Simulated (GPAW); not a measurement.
# Magnetic state of 1 ML Co on Au(111), fcc site, 3 substrate layers from several starts, part 2 of 2

Wanted: the moments of 1 ML Co on Au(111), fcc site, 3 substrate layers and the energy of each order that was tried.

GPAW 26.7.0; PBE; plane waves with GPAW's PAW setups, scalar-relativistic.

So far. Step 2 (Start 1: ferro +): After 23 cycles the largest moment stands at 1.99 μB.

### 3. Order 2, typed as antiferro q=(0,1/2,0) +-

An opposed order shows whether the pairs that it reverses prefer unlike signs.

The cell is doubled to 8 atoms to hold this order. Its mesh is chosen so that both cells sample the same points.

order2.py

```python
import json
import numpy as np
from ase import Atoms
from ase.parallel import paropen, parprint
from gpaw import GPAW

atoms = Atoms(['Au', 'Au', 'Au', 'Au', 'Au', 'Au', 'Co', 'Co'],
    cell=[[2.877925, 0.0, 0.0],
         [-2.877924, 4.984712, 0.0],
         [0.0, 0.0, 20.813798]],
    scaled_positions=[[0.0, 0.0, 0.336315],
         [0.0, 0.5, 0.336315],
         [0.666667, 0.1666665, 0.449212],
         [0.666667, 0.6666665, 0.449212],
         [0.333333, 0.3333335, 0.562109],
         [0.333333, 0.8333335, 0.562109],
         [0.0, 0.0, 0.663685],
         [0.0, 0.5, 0.663685]],
    pbc=True,
    magmoms=[0.0, 0.0, 0.0, 0.0, 0.0, 0.0, 2.0, -2.0])
atoms.calc = GPAW(mode={'name': 'pw', 'ecut': 500},
    xc='PBE',
    kpts={'size': (14, 7, 1), 'gamma': True},
    occupations={'name': 'fermi-dirac', 'width': 0.05},
    convergence={'density': 1e-05, 'energy': 1e-05},
    maxiter=250,
    symmetry={'tolerance': 1e-4},
    txt='order2.txt')
e = atoms.get_potential_energy(force_consistent=True)
res = {'free_energy': e, 'energy_sigma0': atoms.get_potential_energy(), 'fermi_energy': atoms.calc.get_fermi_level()}
res['moments'] = atoms.get_magnetic_moments().tolist()
res['total'] = atoms.get_magnetic_moment()
parprint('site moments (muB):', np.round(res['moments'], 3))
parprint(f"total moment: {res['total']:.3f} muB")
parprint(f'free energy: {e:.6f} eV')
atoms.calc.write('order2.gpw')
with paropen('results.json', 'w') as f:
    json.dump(res, f)
```

Started as:

```
OMP_NUM_THREADS=1 mpirun -n 4 gpaw python order2.py > order2.log
```

Numbers of over 12 decimals in the logs are rounded to 6 here.

Output:

```text
site moments (muB): [ 1.000e-03 -1.000e-03  2.000e-03 -2.000e-03 -2.500e-02  2.500e-02
  1.863e+00 -1.863e+00]
total moment: -0.000 muB
free energy: -31.042512 eV

--- order2.txt ---
Input parameters:
  mode=PW(ecut=500),
  convergence={'density': 1e-05, 'energy': 1e-05},
  kpts=MonkhorstPack(size=(14, 7, 1), gamma=True),
  maxiter=250,
  occupations=Occupations(name='fermi-dirac', width=0.05),
  symmetry=Symmetry(tolerance=0.0001),
  xc=XC(name='PBE')

Diagonalizing LCAO Hamiltonian
Converting LCAO to pw mode

         Co
          ACo

            Au

             Au
               Au

         Au
           Au

Atoms  # Å, Bohr magnetons
|   | symbol |         x |        y |         z |    initial magnetic moments |
|---|--------|-----------|----------|-----------|-----------------------------|
| 0 |     Au |  0.000000 | 0.000000 |  6.999992 | ( 0.0000,  0.0000,  0.0000) |
| 1 |     Au | -1.438962 | 2.492356 |  6.999992 | ( 0.0000,  0.0000,  0.0000) |
| 2 |     Au |  1.438964 | 0.830785 |  9.349808 | ( 0.0000,  0.0000,  0.0000) |
| 3 |     Au |  0.000002 | 3.323141 |  9.349808 | ( 0.0000,  0.0000,  0.0000) |
| 4 |     Au | -0.000001 | 1.661571 | 11.699623 | ( 0.0000,  0.0000,  0.0000) |
| 5 |     Au | -1.438963 | 4.153927 | 11.699623 | ( 0.0000,  0.0000,  0.0000) |
| 6 |     Co |  0.000000 | 0.000000 | 13.813806 | ( 0.0000,  0.0000,  2.0000) |
| 7 |     Co | -1.438962 | 2.492356 | 13.813806 | ( 0.0000,  0.0000, -2.0000) |

Unit cell  # Å
| periodic |         x |        y |         z |   lengths |     angles |
|----------|-----------|----------|-----------|-----------|------------|
|      yes |  2.877925 | 0.000000 |  0.000000 |  2.877925 |  90.000000 |
|      yes | -2.877924 | 4.984712 |  0.000000 |  5.755849 |  90.000000 |
|      yes |  0.000000 | 0.000000 | 20.813798 | 20.813798 | 119.999993 |

Number of symmetries: 1

BZ-sampling:
  Number of BZ points: 98
  Number of IBZ points: 50

  Monkhorst-Pack size: [14, 7, 1]
  Monkhorst-Pack shift: [0.035714, 0.0, 0.0]

Plane wave coefficients: 7632
Cutoff: 500.0 eV

Spin-components: 2 (collinear spins)
Bands:           55
Projectors:      48
Spin-degeneracy: 1
Datatype:        complex128

Parallelization:
  kpt:    4
  domain: 1
  band:   1

Density:
  Valence electrons: 84.0
  Components: 2
  Grid points: [ 15  30 108]
  Charge: 0.0  # |e|

Potential:
  Grid points: [ 15  30 108]

[... setups left out ...]
Reference energy: -3175395.046467  # eV

eigensolver:
  PPCG
  Converge bands: occupied
  niter=2

density mixing:
  MSR1-Mixer
  Pratt-step length: 0.05
  Maximum mixing coefficient: 0.75
  Old densities: 10
  SVD Regularization: 0.005
  Good broyden scale: 1.0
  Trust region scale: 1.0
  Backstep threshold: 4.0
  History deletion threshold: 6.0
  Fourier metric: weight=20.0, sigma=0.015

occupation numbers:
  Fermi-Dirac:
    width: 0.0500  # eV

poisson solver:
  ecut: 4000.0  # eV

xc functional:
  name: PBE with 2 nearest neighbor stencil

convergence criteria:
- Maximum integral of absolute [dens]ity change: 1e-05 electrons / valence electron
- Maximum [total energy] change in last 3 cyles: 1e-05 eV / valence electron
- Maximum integral of absolute [eigenst]ate change: 4e-08 eV^2 / valence electron
maximum number of iterations: 250

SCF iterations
|iter     |      energy | eigst |  dens |  magmom |
|---------|-------------|-------|-------|---------|
|iter:   1|       0s |  -46.762113 | -0.03 |       |  +0.0000|
|iter:   2|      16s |  -51.113241 | -0.27 | -0.69 |  +0.0000|
|iter:   3|      31s |  -33.157613 | -0.78 | -0.66 |  +0.0000|
|iter:   4|      46s |  -32.336794 | -1.28 | -1.01 |  -0.0000|
|iter:   5|      62s |  -31.608297 | -2.15 | -1.12 |  -0.0000|
|iter:   6|      77s |  -31.295825 | -1.90 | -1.30 |  -0.0000|
|iter:   7|      93s |  -31.040903 | -2.07 | -1.36 |  +0.0000|
|iter:   8|     108s |  -30.942915 | -2.48 | -1.58 |  -0.0000|
|iter:   9|     123s |  -30.926366 | -2.97 | -1.77 |  +0.0000|
|iter:  10|     139s |  -30.938892 | -3.06 | -2.00 |  -0.0000|
[... 22 iterations left out ...]
|iter:  33|     491s |  -31.008365c| -6.28 | -3.89 |  +0.0000|
|iter:  34|     507s |  -31.008394c| -6.39 | -4.08 |  +0.0000|
|iter:  35|     522s |  -31.008383c| -6.42 | -4.11 |  +0.0000|
|iter:  36|     538s |  -31.008392c| -6.62 | -4.15 |  +0.0000|
|iter:  37|     553s |  -31.008378c| -6.69 | -4.22 |  +0.0000|
|iter:  38|     568s |  -31.008378c| -7.05 | -4.34 |  -0.0000|
|iter:  39|     583s |  -31.008367c| -7.05 | -4.55 |  +0.0000|
|iter:  40|     599s |  -31.008357c| -7.19 | -4.83 |  +0.0000|
|iter:  41|     613s |  -31.008356c| -7.63c| -4.90 |  +0.0000|
|iter:  42|     620s |  -31.008355c| -7.90c| -5.29c|  -0.0000|

Converged in 42 steps
Energy contributions relative to reference atoms: (reference = -3175395.046467)

Energy contributions:
  Kinetic:         -21.196287
  Coulomb:          15.969369
  Zero:              1.001315
  External:          0.000000
  Xc:              -26.748595
  Entropy:          -0.068314
  Spinorbit:         0.000000
  ----------------------------
  Free energy:     -31.042512
  Extrapolated:    -31.008355

dipole moment: (-17.539066, -30.354210, 0.084730)  # |e|*Ang

Total magnetic moment: (0.000000, 0.000000, -0.000001)

Local magnetic moments
|        x |        y |         z |
|----------|----------|-----------|
| 0.000000 | 0.000000 |  0.001387 |  # Au   0
| 0.000000 | 0.000000 | -0.001386 |  # Au   1
| 0.000000 | 0.000000 |  0.001556 |  # Au   2
| 0.000000 | 0.000000 | -0.001556 |  # Au   3
| 0.000000 | 0.000000 | -0.024713 |  # Au   4
| 0.000000 | 0.000000 |  0.024713 |  # Au   5
| 0.000000 | 0.000000 |  1.863315 |  # Co   6
| 0.000000 | 0.000000 | -1.863316 |  # Co   7

Fermi level: 1.454
Eigenvalues  # (at kpt = [0.000, 0.000, 0.000])
| band index |      eig [eV] | occ [0-1] |      eig [eV] | occ [0-1] |
|------------|---------------|-----------|---------------|-----------|
|          0 |        -7.968 |     1.000 |        -7.968 |     1.000 |
|        ... |               |           |               |           |
|         34 |        -0.379 |     1.000 |        -0.379 |     1.000 |
|         35 |        -0.273 |     1.000 |        -0.273 |     1.000 |
|         36 |        -0.105 |     1.000 |        -0.105 |     1.000 |
|         37 |        -0.057 |     1.000 |        -0.057 |     1.000 |
|         38 |         0.254 |     1.000 |         0.254 |     1.000 |
|         39 |         0.560 |     1.000 |         0.560 |     1.000 |
|         40 |         0.890 |     1.000 |         0.890 |     1.000 |
|         41 |         1.172 |     0.996 |         1.172 |     0.996 |
|         42 |         1.615 |     0.038 |         1.615 |     0.038 |
|         43 |         1.662 |     0.015 |         1.662 |     0.015 |
|         44 |         1.818 |     0.001 |         1.818 |     0.001 |
|         45 |         1.914 |     0.000 |         1.914 |     0.000 |
|         46 |         2.412 |     0.000 |         2.412 |     0.000 |
|         47 |         2.798 |     0.000 |         2.798 |     0.000 |
|         48 |         3.023 |     0.000 |         3.023 |     0.000 |
|         49 |         5.176 |     0.000 |         5.176 |     0.000 |
|        ... |               |           |               |           |
|         54 |         7.558 |     0.000 |         7.558 |     0.000 |

No gap
No difference between direct/indirect transitions
```

The job ended after 11 min (4 MPI ranks of Arm Neoverse V2, shared host; peak memory 1.9 GiB; 43 min of CPU time).

Spin moment in the augmentation sphere by atom:

| atom | spin moment in the augmentation sphere (μB) |
| --- | --- |
| Au1 | 0.00 |
| Au2 | 0.00 |
| Au3 | 0.00 |
| Au4 | 0.00 |
| Au5 | -0.02 |
| Au6 | 0.02 |
| Co7 | 1.86 |
| Co8 | -1.86 |

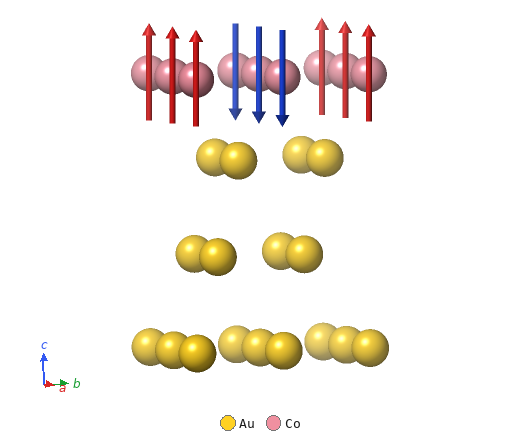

Spin moment in the augmentation sphere as arrows, the longest 1.86 μB. Up and down stand for the sign. Arrows give size and sign along the axis of quantisation, drawn up and down the page. The two directions have two colours. 2×1×1 cells are drawn. Some periodic images of atoms are drawn too.

This step gave:

| Quantity | Value |
| --- | --- |
| magnetization | 0 μB |
| final state | antiferromagnetic |

It lies 136 meV a seeded atom over the first start, and its largest moment is 1.86 μB against 1.99 μB.

### 4. Order 3, typed as no spin polarisation

This run holds no moments, which gives a state to set the others against.

nospin.py

```python
import json
import numpy as np
from ase import Atoms
from ase.parallel import paropen, parprint
from gpaw import GPAW

atoms = Atoms(['Au', 'Au', 'Au', 'Co'],
    cell=[[2.877925, 0.0, 0.0],
         [-1.438962, 2.492356, 0.0],
         [0.0, 0.0, 20.813798]],
    scaled_positions=[[0.0, 0.0, 0.336315],
         [0.666667, 0.333333, 0.449212],
         [0.333333, 0.666667, 0.562109],
         [0.0, 0.0, 0.663685]],
    pbc=True)
atoms.calc = GPAW(mode={'name': 'pw', 'ecut': 500},
    xc='PBE',
    kpts={'size': (14, 14, 1), 'gamma': True},
    occupations={'name': 'fermi-dirac', 'width': 0.05},
    convergence={'density': 1e-05, 'energy': 1e-05},
    maxiter=250,
    symmetry={'tolerance': 1e-4},
    txt='nospin.txt')
e = atoms.get_potential_energy(force_consistent=True)
res = {'free_energy': e, 'energy_sigma0': atoms.get_potential_energy(), 'fermi_energy': atoms.calc.get_fermi_level()}
parprint(f'free energy: {e:.6f} eV')
atoms.calc.write('nospin.gpw')
with paropen('results.json', 'w') as f:
    json.dump(res, f)
```

Started as:

```
OMP_NUM_THREADS=1 mpirun -n 4 gpaw python nospin.py > nospin.log
```

Output:

```text
free energy: -15.154246 eV

--- nospin.txt ---
Input parameters:
  mode=PW(ecut=500),
  convergence={'density': 1e-05, 'energy': 1e-05},
  kpts=MonkhorstPack(size=(14, 14, 1), gamma=True),
  maxiter=250,
  occupations=Occupations(name='fermi-dirac', width=0.05),
  symmetry=Symmetry(tolerance=0.0001),
  xc=XC(name='PBE')

Diagonalizing LCAO Hamiltonian
Converting LCAO to pw mode

       Co

        Au

           Au

[...]
|          0 |        -8.100 |     2.000 |
|        ... |               |           |
|         14 |        -1.597 |     2.000 |
|         15 |        -1.597 |     2.000 |
|         16 |        -0.935 |     2.000 |
|         17 |        -0.935 |     2.000 |
[...]
|         26 |         6.008 |     0.000 |
|         27 |         7.640 |     0.000 |
|         28 |         7.885 |     0.000 |
|         29 |        10.276 |     0.000 |

No gap
No difference between direct/indirect transitions

[key lines of the parts left out:]
Free energy:     -15.154246
Converged in 20 steps
dipole moment: (-8.768201, -15.164705, 0.005642)  # |e|*Ang
Fermi level: 1.254
```

It took 19 s on 4 MPI ranks; peak memory 0.82 GiB; 76 s of CPU time.

Read from the output:

- final state: non-magnetic (no spin polarisation)

It lies 503 meV a seeded atom over the first start.

### 5. Ranking

These are free energies at a smearing of 0.05 eV, so its entropy term is in the differences. They are divided by the number of seeded atoms, so that cells of unlike size compare. Wavevectors q in the names are fractions of the reciprocal vectors of the first run's cell.

Orders:

| start | final state | typed order kept | energy over the lowest (meV a seeded atom) | largest site moment (μB) | net moment (μB a primitive cell) | mesh matched | CPU time (s) |
| --- | --- | --- | --- | --- | --- | --- | --- |
| ferro + | ferromagnetic | yes | 0 | 1.986 | 2.011 | yes | 174.7 |
| antiferro q=(0,1/2,0) +- | antiferromagnetic | yes | 136 | 1.863 | 0 | yes | 2569 |
| no spin polarisation | non-magnetic | - | 503 | 0 | 0 | yes | 75.84 |

### 6. Results

```
lowest state found                 : ferromagnetic (typed ferro +)
largest site moment                : 1.99 μB
next state                         : antiferromagnetic, 136 meV a seeded atom higher
energy gained by spin polarisation : 503 meV a seeded atom
```

What this shows: The lowest state found is ferromagnetic, reached from the start ferro +, with moments up to 1.99 μB. The next state costs 136 meV a seeded atom. This is the lowest of 3 finished starts, no proof of the ground state.

[Logs and program files are shortened in this print: banners, set-up blocks, solver, clock and traceback lines can be left out without a mark of their own.]

[Logs are printed without paths, hosts, clocks, repeated set-up lines and the standing remarks that a program may print on its own settings, such as how far it seeks lower states.]

[Hosts, paths, dates, database ids (printed as entryN), source tags and the programs' standing remarks are cut or masked in the printed files.]

[Where a cell is said to come from a database of computed structures, the database is the Materials Project.]
